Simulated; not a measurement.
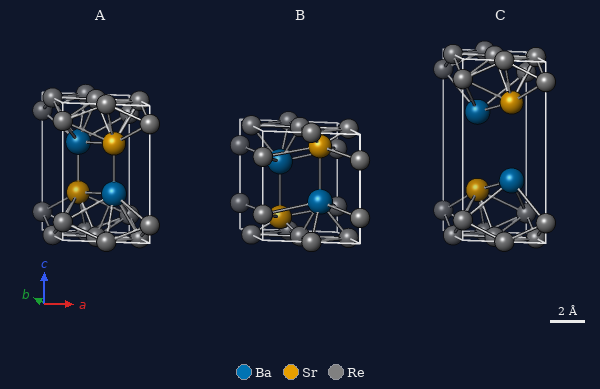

3 geometries from one relaxation of crystalline Ba₂Sr₂Re₅ (a generated structure, set up in P-3m1) (coarse preliminary run), in shuffled order. The picture is a ball-and-stick view of the cell of the calculation, seen slightly off an axis.

Level of theory: DFT PBE, scalar-relativistic, plane waves, PAW. Settings: plane-wave cutoff 420 eV; k-point mesh 3 × 3 × 4; occupations gaussian; smearing width 0.1 eV; no spin polarisation; cell and atoms relaxed; force threshold 0.04 eV/Å; at most 70 steps.

> Order the frames from highest to lowest energy.

B, A, C. They are steps 0, 8, 25, at +32.510 eV per cell of the calculation, +2.295 eV per cell of the calculation relative to the last. Over 21 accepted moves (25 points after the start) the energy falls by 32.510 eV per cell of the calculation. The largest force component goes from 17 to 0.027 eV/Å. The pressure goes from 30.82 to 0.05 GPa. The line search rejected the trial step at point 19 of the run. The SCF was repeated 3 times at an unchanged geometry on a basis and grid sized afresh for the cell, which shifted the energy by 0.652 eV per cell of the calculation at most. The largest moves relative to the cell, 1.37 Å, are those of Re atoms. By element the largest moves are Re 1.37 Å, Sr 1.02 Å, Ba 0.18 Å. Cell: a = b 6.095 → 5.205 Å (−14.6 %), c 6.599 → 10.950 Å (+65.9 %). Volume +21.0 %. Some distances before and after: Ba–Sr 3.249 → 6.232 Å, Ba–Sr 3.349 → 4.718 Å, Re–Sr 2.030 → 3.094 Å, Ba–Re 2.845 → 3.835 Å. New bonds form, among them: Re–Re (3.11 → 2.42 Å). Bonds break, among them: Ba–Re (2.85 → 3.84 Å), Ba–Sr (3.25 → 6.23 Å), Ba–Sr (3.35 → 4.72 Å). Bond angles that change, for instance: Re–Sr–Re 158.8° → 92.7°, Ba–Re–Sr 177.9° → 116.0°, Re–Ba–Re 116.5° → 86.6°. The space group stays P-3m1 (No. 164). Cost: 2.9 min on 1 thread of INTEL(R) XEON(R) PLATINUM 8581C CPU @ 2.10GHz (Emerald Rapids) (shared host), peak memory 0.65 GiB.
